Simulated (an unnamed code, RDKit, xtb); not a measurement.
# C5H8O2S: ranking a sample of isomers

Which of a sample of isomers of C5H8O2S is the most stable in the gas at 298.15 K, and what are its properties? The sample is small against all isomers, and the most stable one of this formula need not be in it.

Plan: many cheap relaxations first (GFN2-xTB), then density-functional screening, relaxation at PBE-D3(BJ)/def2-SVP, vibrations (at GFN2-xTB) and a final energy. The numbers are computed, not measured.

## Step 1: Possible bonding patterns

Isomers were taken from a list of plausible structures; this is a sample, not all of them. That gives 14 candidates.

| label | SMILES | spin |
| --- | --- | --- |
| c050 | CS(=O)(=O)[C@@H]1C=CC1 | singlet |
| c073 | C=CCOC(=S)OC | singlet |
| c113 | CC(=O)O[C@@H]1CCS1 | singlet |
| c119 | O=C1CCOC[C@@H]1S | singlet |
| c181 | C=C([SH]=O)C(=O)CC | singlet |
| c355 | O=C[C@@H]1COC[C@@H]1S | singlet |
| c589 | O=CC[C@@H]1CC[S@]1=O | singlet |
| c654 | C[C@H](S)C(=O)CC=O | singlet |
| c669 | C/C=C\C=C\[SH](=O)=O | singlet |
| c759 | C[C@H](O)COC=C=S | singlet |
| c864 | COC(=O)CC(C)=S | singlet |
| c881 | C=C/C(=C\C)[SH](=O)=O | singlet |
| c960 | CS(=O)(=O)C1=CCC1 | singlet |
| c974 | C=C[C@H](O)C(=S)OC | singlet |

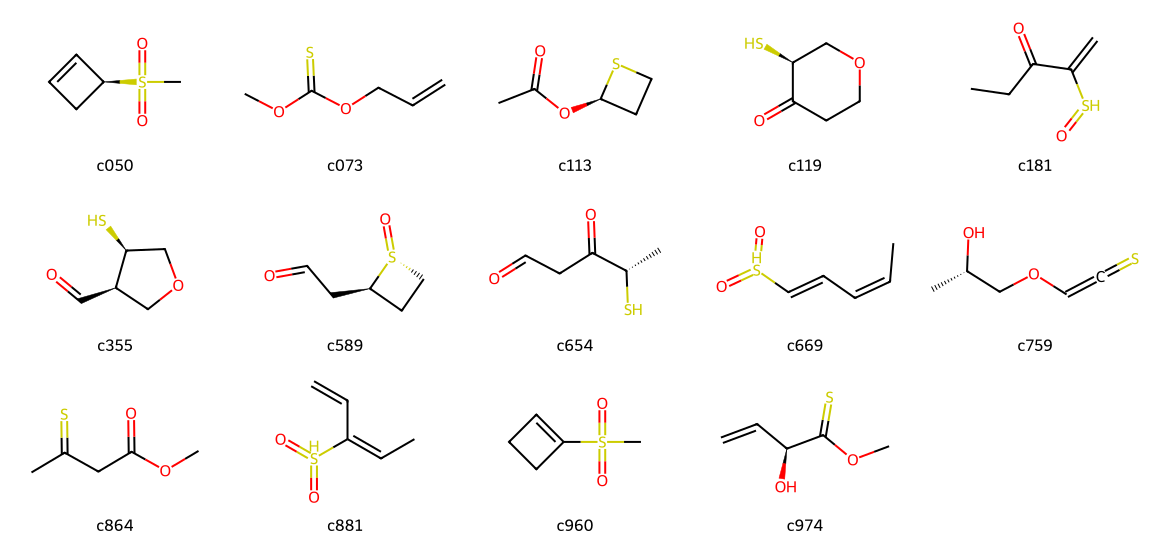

Structural formulas of the candidates.

Candidates are built by distance geometry, with a force field where one applies, in up to four conformers (letters a to d).

## Step 2: First filter: tight binding

All 42 starts are relaxed the same way. One of them, c181a (taken from a list of plausible isomers, embedded by distance geometry and MMFF94), in full:

Input file start.xyz:

```xyz
16
c181a
C     -0.319552    -1.274257    -0.853664
C     -1.159375    -0.182696    -0.651142
C     -1.137737     0.613863     0.550957
C     -0.311020     0.268460     1.730592
C     -0.488464     1.149644     2.958064
O     -2.878637    -0.979032    -2.508155
O     -1.834188     1.676320     0.567245
S     -2.189127     0.285537    -2.020739
H     -0.382613    -1.872092    -1.750744
H      0.339107    -1.629498    -0.047257
H     -3.194989     0.862218    -1.288586
H     -0.585925    -0.789566     2.034257
H      0.757332     0.226351     1.444378
H     -1.483496     1.171075     3.312546
H     -0.162559     2.186676     2.671010
H      0.182976     0.841255     3.801912
```

Command:

```console
xtb start.xyz --gfn 2 --opt
```

Log, cut to the lines that bear on the results:

```text
* xtb version 6.7.1
[...]
          :  # basis functions                  46          :
[...]
          :  # electrons                        46          :
[...]
          :  Hamiltonian                  GFN2-xTB          :
[...]
          :  net charge                          0          :
          :  unpaired electrons                  0          :
[...]
   *** convergence criteria satisfied after 12 iterations ***
[...]
   *** GEOMETRY OPTIMIZATION CONVERGED AFTER 24 ITERATIONS ***
[...]
   *** convergence criteria satisfied after 3 iterations ***
[...]
         ::                     SUMMARY                     ::
         :::::::::::::::::::::::::::::::::::::::::::::::::::::
         :: total energy             -26.085926457077 Eh    ::
         :: gradient norm              0.000962757949 Eh/a0 ::
         :: HOMO-LUMO gap              2.459872081070 eV    ::
         ::.................................................::
         :: SCC energy               -26.373167007090 Eh    ::
         :: -> isotropic ES            0.060103963386 Eh    ::
         :: -> anisotropic ES          0.005079757548 Eh    ::
         :: -> anisotropic XC          0.007909953322 Eh    ::
         :: -> dispersion             -0.011832450831 Eh    ::
         :: repulsion energy           0.287240550014 Eh    ::
         :: add. restraining           0.000000000000 Eh    ::
         :: total charge               0.000000000000 e     ::
         :::::::::::::::::::::::::::::::::::::::::::::::::::::
[...]
        23        2.0000           -0.3967488             -10.7961 (HOMO)
        24                         -0.3063501              -8.3362 (LUMO)
[...]
     #   Z          covCN         q      C6AA      α(0)
     1   6          2.880    -0.066    29.650     8.927
     2   6          2.930    -0.049    29.222     8.865
     3   6          2.858     0.229    23.212     7.897
     4   6          3.802    -0.079    22.011     6.679
     5   6          3.753    -0.103    22.521     6.767
     6   8          0.860    -0.475    23.228     6.462
     7   8          0.860    -0.350    20.714     6.102
     8  16          2.829     0.399   125.842    18.881
     9   1          0.926     0.095     1.827     2.114
    10   1          0.926     0.065     2.140     2.288
    11   1          0.913     0.059     2.216     2.328
    12   1          0.924     0.061     2.188     2.313
    13   1          0.924     0.065     2.144     2.290
    14   1          0.925     0.052     2.299     2.371
[...]
     #   Z sym  total        # sym  WBO       # sym  WBO       # sym  WBO
 ---------------------------------------------------------------------------
     1   6      3.980 --     2      1.883    10      0.964     9      0.959
     2   6      3.975 --     1      1.883     3      1.030     8      0.907
     3   6      3.927 --     7      1.823     2      1.030     4      0.989
     4   6      3.997 --     5      1.019     3      0.989    12      0.953
                            13      0.946
     5   6      3.992 --     4      1.019    16      0.987    14      0.986
                            15      0.985
     6   8      2.008 --     8      1.839
     7   8      2.085 --     3      1.823
     8  16      3.752 --     6      1.839     2      0.907    11      0.900
     9   1      0.991 --     1      0.959
    10   1      0.996 --     1      0.964
    11   1      0.997 --     8      0.900
[...]
molecular dipole:
                 x           y           z       tot (Debye)
 q only:        0.744      -0.224       1.268
   full:        0.870      -0.576       1.434       4.508
molecular quadrupole (traceless):
[...]
          | TOTAL ENERGY              -26.085926457077 Eh   |
          | GRADIENT NORM               0.000962757949 Eh/α |
          | HOMO-LUMO GAP               2.459872081070 eV   |
           -------------------------------------------------
[...]
```

## Step 3: Distinct minima at GFN2-xTB

42 of the 42 relaxations converged; 3 ended on a minimum already found. 39 distinct structures remain, the lowest 22 here:

| label | start | SMILES after | spin | energy (kcal/mol) |
| --- | --- | --- | --- | --- |
| c113b | drawn | CC(=O)O[C@@H]1CCS1 | singlet | 0.0 |
| c113a | drawn | CC(=O)O[C@@H]1CCS1 | singlet | 0.0 |
| c119a | drawn | O=C1CCOC[C@@H]1S | singlet | 5.4 |
| c864a | drawn | COC(=O)CC(C)=S | singlet | 5.6 |
| c864b | drawn | COC(=O)CC(C)=S | singlet | 5.7 |
| c119b | drawn | O=C1CCOC[C@@H]1S | singlet | 11.9 |
| c119c | drawn | O=C1CCOC[C@@H]1S | singlet | 12.0 |
| c355c | drawn | O=C[C@@H]1COC[C@@H]1S | singlet | 16.9 |
| c355a | drawn | O=C[C@@H]1COC[C@@H]1S | singlet | 17.2 |
| c355d | drawn | O=C[C@@H]1COC[C@@H]1S | singlet | 18.3 |
| c355b | drawn | O=C[C@@H]1COC[C@@H]1S | singlet | 18.4 |
| c073c | drawn | C=CCOC(=S)OC | singlet | 21.5 |
| c654a | drawn | C[C@H](S)C(=O)CC=O | singlet | 22.1 |
| c073a | drawn | C=CCOC(=S)OC | singlet | 22.3 |
| c073b | drawn | C=CCOC(=S)OC | singlet | 22.3 |
| c654c | drawn | C[C@H](S)C(=O)CC=O | singlet | 24.2 |
| c589a | drawn | O=CC[C@@H]1CC[S@]1=O | singlet | 30.7 |
| c589d | drawn | O=CC[C@@H]1CC[S@]1=O | singlet | 30.8 |
| c589c | drawn | O=CC[C@@H]1CC[S@]1=O | singlet | 31.4 |
| c974d | drawn | C=C[C@H](O)C(=S)OC | singlet | 31.5 |
| c974a | drawn | C=C[C@H](O)C(=S)OC | singlet | 36.4 |
| c974b | drawn | C=C[C@H](O)C(=S)OC | singlet | 36.5 |

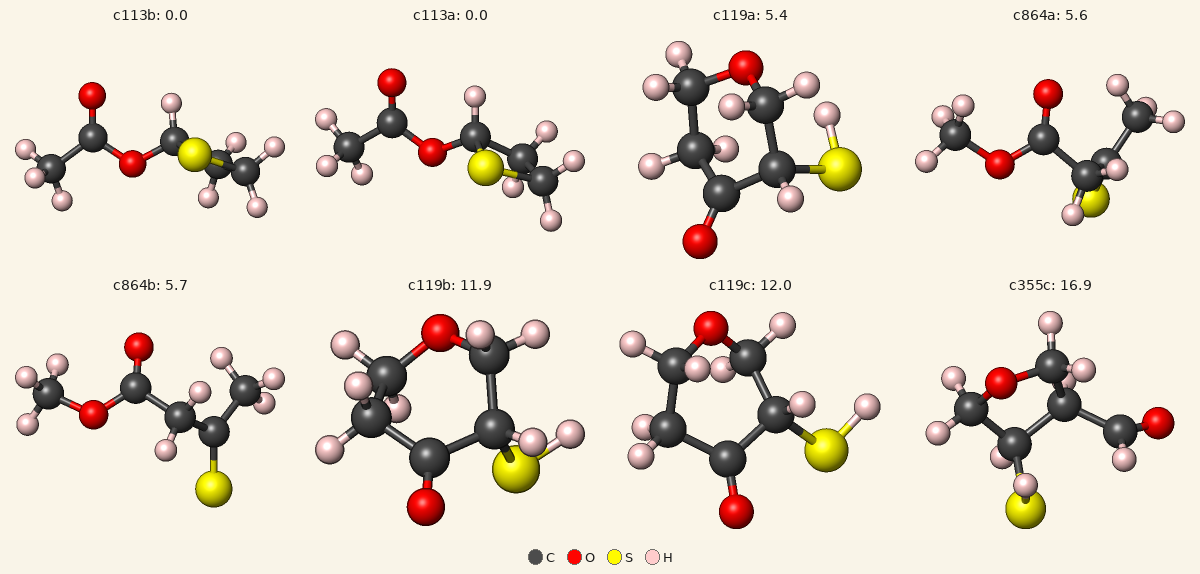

The 8 lowest minima that did not fall apart, with their GFN2-xTB energies in kcal/mol.

## Step 4: Screening with a density functional

A choice of the minima (the low ones first, few conformers of a pattern, up to a cap) and the lowest that fell apart get a single point at r2SCAN-D4/def2-SVP on the tight-binding geometry, and one at HF/STO-3G for comparison. The lowest singlets are also tried as triplets at the same geometry (label ending in t). Within 30 kcal/mol but not screened, among others: c119c, c355d, c355b, c073b. The first, c113b:

Input file input.yaml:

```yaml
crystal:
  periodic: [false, false, false]
  atoms:
    - {symbol: C, position_ang: [-0.463908, 3.181997, 1.265460]}
    - {symbol: C, position_ang: [0.835960, 2.515676, 0.917071]}
    - {symbol: C, position_ang: [1.707504, 0.572991, -0.108997]}
    - {symbol: C, position_ang: [1.516186, -0.188164, -1.420400]}
    - {symbol: C, position_ang: [1.800839, -1.582340, -0.861425]}
    - {symbol: O, position_ang: [1.929473, 2.913717, 1.203575]}
    - {symbol: O, position_ang: [0.611793, 1.379798, 0.221979]}
    - {symbol: S, position_ang: [1.804809, -0.985744, 0.872346]}
    - {symbol: H, position_ang: [-1.235801, 2.902356, 0.555630]}
    - {symbol: H, position_ang: [-0.760662, 2.847507, 2.258266]}
    - {symbol: H, position_ang: [-0.328432, 4.258977, 1.291261]}
    - {symbol: H, position_ang: [2.635939, 1.143673, -0.013907]}
    - {symbol: H, position_ang: [2.185629, 0.128956, -2.219065]}
    - {symbol: H, position_ang: [0.485215, -0.085329, -1.756903]}
    - {symbol: H, position_ang: [1.031030, -2.328563, -1.038934]}
    - {symbol: H, position_ang: [2.777231, -1.980656, -1.126848]}
basis:
  gaussian:
    orbitals: def2-SVP
scf:
  lower_state_search: off
hamiltonian:
  xc: {name: r2SCAN}
  dispersion: d4
```

Command:

```console
dft run input.yaml --threads 4 --pin off --max-ram 7830MiB --events-out events.jsonl --progress --plain --runs-dir runs
```

Log, cut to the lines that bear on the results:

```text
Warning: RAYON_NUM_THREADS=4 ignored (pool sized by the plan → 4); use --threads N
Functional definition: r2SCAN
  name "r2SCAN"
[...]
1745 factors; their error is unknown
[...]
mean field -20228.30450331 eV, -743.3764792593 hartree, gradient 2.7e-6 eV, S^2 0.000000; 0 other end points of the search recorded, 0 dependent functions left out
reference -20228.30451428 eV, -743.3764796624 hartree; 35, 35 occupied and 121, 121 virtual orbitals, 1745 factors
Total energy: -20228.40865491 eV, -743.3803067601 hartree
Checks for a lower state left out: stability, starts, cluster_reference, orbital_swaps, neighbouring_geometries, increment
```

Wall time 2.2 s (4 threads of Arm Neoverse V1, shared host); peak memory 0.21 GiB.

Relative energies in kcal/mol, each column from its lowest structure that stays in one piece:

| label | SMILES | spin | GFN2-xTB | HF/STO-3G | r2SCAN-D4/def2-SVP |
| --- | --- | --- | --- | --- | --- |
| c864a | COC(=O)CC(C)=S | singlet | 5.6 | 32.6 | 0.0 |
| c864b | COC(=O)CC(C)=S | singlet | 5.7 | 33.3 | 0.5 |
| c113a | CC(=O)O[C@@H]1CCS1 | singlet | 0.0 | 0.0 | 1.8 |
| c113b | CC(=O)O[C@@H]1CCS1 | singlet | 0.0 | 0.1 | 1.9 |
| c119a | O=C1CCOC[C@@H]1S | singlet | 5.4 | 1.6 | 4.7 |
| c654a | C[C@H](S)C(=O)CC=O | singlet | 22.1 | 33.9 | 5.7 |
| c654c | C[C@H](S)C(=O)CC=O | singlet | 24.2 | 34.4 | 8.4 |
| c119b | O=C1CCOC[C@@H]1S | singlet | 11.9 | 7.4 | 12.9 |
| c355a | O=C[C@@H]1COC[C@@H]1S | singlet | 17.2 | 11.2 | 17.0 |
| c355c | O=C[C@@H]1COC[C@@H]1S | singlet | 16.9 | 10.9 | 17.9 |
| c073c | C=CCOC(=S)OC | singlet | 21.5 | 45.8 | 20.9 |
| c073a | C=CCOC(=S)OC | singlet | 22.3 | 46.3 | 25.1 |
| c864at | COC(=O)CC(C)=S | triplet | – | – | 46.5 |
| c113at | CC(=O)O[C@@H]1CCS1 | triplet | – | – | 100.6 |

## Step 5: Relaxing the best candidates

5 candidates are relaxed at PBE-D3(BJ)/def2-SVP (chosen among the lowest in one piece, one conformer a pattern). The first, c864a:

Input file input.yaml:

```yaml
crystal:
  periodic: [false, false, false]
  atoms:
    - {symbol: C, position_ang: [-0.238186, 0.464949, 2.559101]}
    - {symbol: C, position_ang: [-0.019966, 0.543638, 0.225555]}
    - {symbol: C, position_ang: [0.252296, -0.311475, -1.007393]}
    - {symbol: C, position_ang: [-1.009913, -0.364448, -1.817048]}
    - {symbol: C, position_ang: [-1.341475, 0.860944, -2.582853]}
    - {symbol: O, position_ang: [0.041938, -0.192202, 1.328051]}
    - {symbol: O, position_ang: [-0.271261, 1.718696, 0.198103]}
    - {symbol: S, position_ang: [-1.961953, -1.678166, -1.786322]}
    - {symbol: H, position_ang: [0.244585, 1.443755, 2.583847]}
    - {symbol: H, position_ang: [0.149576, -0.178075, 3.345057]}
    - {symbol: H, position_ang: [-1.315882, 0.595796, 2.673668]}
    - {symbol: H, position_ang: [0.552194, -1.306889, -0.682922]}
    - {symbol: H, position_ang: [1.048096, 0.170103, -1.578938]}
    - {symbol: H, position_ang: [-0.601391, 1.024278, -3.367761]}
    - {symbol: H, position_ang: [-2.327856, 0.787785, -3.032326]}
    - {symbol: H, position_ang: [-1.295545, 1.723138, -1.913880]}
basis:
  gaussian:
    orbitals: def2-SVP
relax:
  f_tol: 0.006
hamiltonian:
  xc: pbe
  dispersion: d3bj
scf:
  lower_state_search: off
```

Command:

```console
dft run input.yaml --threads 4 --pin off --max-ram 7830MiB --events-out events.jsonl --progress --plain --runs-dir runs
```

Log, cut to the lines that bear on the results:

```text
Warning: RAYON_NUM_THREADS=4 ignored (pool sized by the plan → 4); use --threads N
[...]
Functional definition: PBE
  name "PBE"
[...]
1745 factors; their error is unknown
[...]
mean field -20218.44060894 eV, -743.0139878273 hartree, gradient 9.2e-6 eV, S^2 0.000000; 0 other end points of the search recorded, 0 dependent functions left out
[...]
reference -20218.44064785 eV, -743.0139892573 hartree; 35, 35 occupied and 121, 121 virtual orbitals, 1745 factors
relax step   1: F+E_penalty+E_count = -20218.84775073 eV  Δ(F+E_penalty+E_count) = +0.000e0 eV  max|allowed force component| = 1.434e0 eV/Å  Δτ_max = 0.0000 Å  (21 SCF iters, accepted)
[...]
relax step   5: F+E_penalty+E_count = -20218.95097769 eV  Δ(F+E_penalty+E_count) = -2.167e-3 eV  max|allowed force component| = 3.715e-2 eV/Å  Δτ_max = 0.0406 Å  (23 SCF iters, accepted)
[...]
Atom 7 at    -1.906501    -1.783758    -2.111687 Å, force     0.002527     0.001586    -0.001536 eV/Å
Atom 8 at     0.509576     1.449400     2.668052 Å, force    -0.000882     0.001609    -0.000378 eV/Å
Atom 9 at     0.188540    -0.168166     3.434183 Å, force     0.000490    -0.000504    -0.000099 eV/Å
Atom 10 at    -1.167178     0.805129     2.712154 Å, force    -0.001368    -0.000341     0.000031 eV/Å
Atom 11 at     0.429434    -1.365066    -0.650275 Å, force     0.000572    -0.000196     0.000089 eV/Å
Atom 12 at     1.002377     0.142327    -1.467443 Å, force     0.001499    -0.000820    -0.000046 eV/Å
Atom 13 at    -0.475974     1.158721    -3.286419 Å, force     0.001170     0.000818    -0.001931 eV/Å
Atom 14 at    -2.247483     0.783197    -3.271607 Å, force    -0.000731    -0.000953    -0.001498 eV/Å
Atom 15 at    -1.448288     1.692353    -1.903079 Å, force     0.000464     0.000362     0.001157 eV/Å
Dipole moment:     0.387466     0.209875     0.295377 e Å
Checks for a lower state left out: stability, starts, cluster_reference, orbital_swaps, neighbouring_geometries, increment
```

Run time: 24 s. Hardware: 4 threads of Arm Neoverse V1, shared host; peak memory 0.21 GiB.

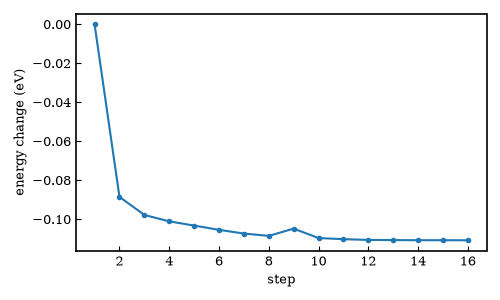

Energy along the run, all evaluated steps.

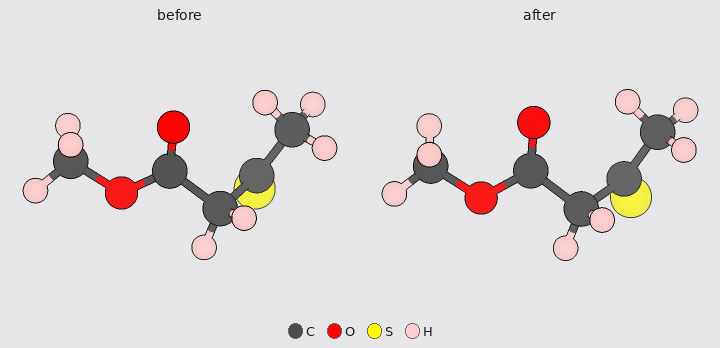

Before and after, at one scale.

After the run. Bond lengths: C2–C3 1.528 Å, C3–C4 1.520 Å, C4–C5 1.498 Å, C1–O6 1.436 Å, C2–O6 1.351 Å, C2–O7 1.217 Å, C4–S8 1.642 Å, C1–H9 1.109 Å, C1–H10 1.104 Å, C1–H11 1.108 Å, C3–H12 1.103 Å, C3–H13 1.113 Å, C5–H14 1.113 Å, C5–H15 1.104 Å, C5–H16 1.112 Å. Some angles: C2–C3–C4 112.2°, C3–C2–O6 110.5°, C3–C2–O7 125.8°, O6–C2–O7 123.7°, C3–C4–C5 115.5°, C3–C4–S8 120.8°, C5–C4–S8 123.7°, C1–O6–C2 115.3°, C2–C3–H12 109.4°, C2–C3–H13 106.0°.

## Step 6: Ranking at PBE-D3(BJ)/def2-SVP

| label | spin | r2SCAN-D4/def2-SVP (kcal/mol) | PBE-D3(BJ)/def2-SVP, relaxed (kcal/mol) | time |
| --- | --- | --- | --- | --- |
| c113a | singlet | 1.8 | 0.0 | 53 s |
| c864a | singlet | 0.0 | 0.1 | 24 s |
| c654a | singlet | 5.7 | 3.8 | 36 s |
| c119a | singlet | 4.7 | 4.5 | 14 s |
| c355a | singlet | 17.0 | 16.1 | 23 s |

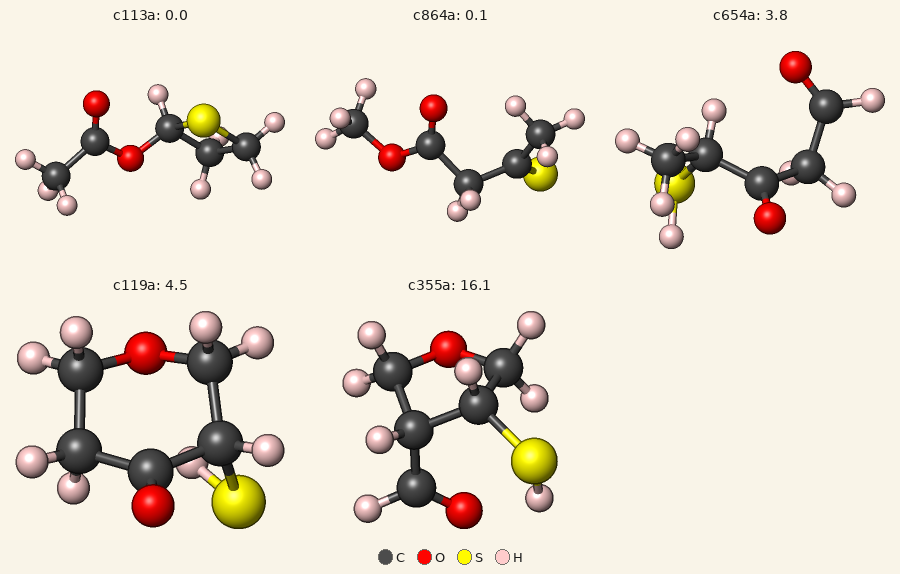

The relaxed structures, with energies at PBE-D3(BJ)/def2-SVP in kcal/mol.

## Step 7: Are they minima? Harmonic frequencies

The lowest few in one piece go on as finalists (c355a drops out). In this search the thermal terms come from GFN2-xTB at its own nearest minimum. The first, c113a:

Input file start.xyz:

```xyz
16
c113a
C     -1.011151     1.192445     1.786813
C      0.460359     0.865641     1.820646
C      2.276446     0.091662     0.535030
C      2.626172    -0.505889    -0.835946
C      3.171650    -1.860667    -0.330422
O      1.188123     0.915940     2.791898
O      0.898563     0.460117     0.591187
S      2.721989    -1.468063     1.427929
H     -1.590451     0.251944     1.686754
H     -1.299012     1.699290     2.723831
H     -1.255135     1.821803     0.909476
H      2.888734     0.944557     0.890767
H      1.702644    -0.616655    -1.436124
H      3.348768     0.098499    -1.419204
H      4.264860    -1.989100    -0.454703
H      2.659081    -2.759495    -0.726630
```

Command:

```console
xtb start.xyz --gfn 2 --ohess tight
```

Log, cut to the lines that bear on the results:

```text
* xtb version 6.7.1
[...]
          :  # basis functions                  46          :
[...]
          :  # electrons                        46          :
[...]
          :  Hamiltonian                  GFN2-xTB          :
[...]
          :  net charge                          0          :
          :  unpaired electrons                  0          :
[...]
   *** convergence criteria satisfied after 12 iterations ***
[...]
   *** GEOMETRY OPTIMIZATION CONVERGED AFTER 21 ITERATIONS ***
[...]
   *** convergence criteria satisfied after 3 iterations ***
[...]
         ::                     SUMMARY                     ::
         :::::::::::::::::::::::::::::::::::::::::::::::::::::
         :: total energy             -26.160904163464 Eh    ::
         :: gradient norm              0.000267129123 Eh/a0 ::
         :: HOMO-LUMO gap              3.180203344219 eV    ::
         ::.................................................::
         :: SCC energy               -26.412812416273 Eh    ::
         :: -> isotropic ES            0.047325497892 Eh    ::
         :: -> anisotropic ES         -0.000677612786 Eh    ::
         :: -> anisotropic XC          0.008778737570 Eh    ::
         :: -> dispersion             -0.010962082027 Eh    ::
         :: repulsion energy           0.251908252808 Eh    ::
         :: add. restraining           0.000000000000 Eh    ::
         :: total charge               0.000000000000 e     ::
         :::::::::::::::::::::::::::::::::::::::::::::::::::::
[...]
        23        2.0000           -0.3701169             -10.0714 (HOMO)
        24                         -0.2532466              -6.8912 (LUMO)
[...]
molecular dipole:
                 x           y           z       tot (Debye)
 q only:       -0.396      -0.090      -1.136
   full:       -0.440       0.125      -1.449       3.862
molecular quadrupole (traceless):
[...]
          | TOTAL ENERGY              -26.160904163465 Eh   |
          | TOTAL ENTHALPY            -26.028120779232 Eh   |
          | TOTAL FREE ENERGY         -26.073277008455 Eh   |
          | GRADIENT NORM               0.000267116965 Eh/α |
[...]
```

## Step 8: Zero-point energy and free-energy terms

As xtb prints them, at 298.15 K, with its own treatment of low modes:

| label | SMILES | spin | lowest mode (cm⁻¹) | zero-point (kcal/mol) | G − E (kcal/mol) |
| --- | --- | --- | --- | --- | --- |
| c113a | CC(=O)O[C@@H]1CCS1 | singlet | 16 | 77.1 | 55.0 |
| c864a | COC(=O)CC(C)=S | singlet | 32 | 76.4 | 54.0 |
| c654a | C[C@H](S)C(=O)CC=O | singlet | 44 | 74.2 | 51.8 |
| c119a | O=C1CCOC[C@@H]1S | singlet | 69 | 76.7 | 56.1 |

(Part 1 of 2 ends here.)
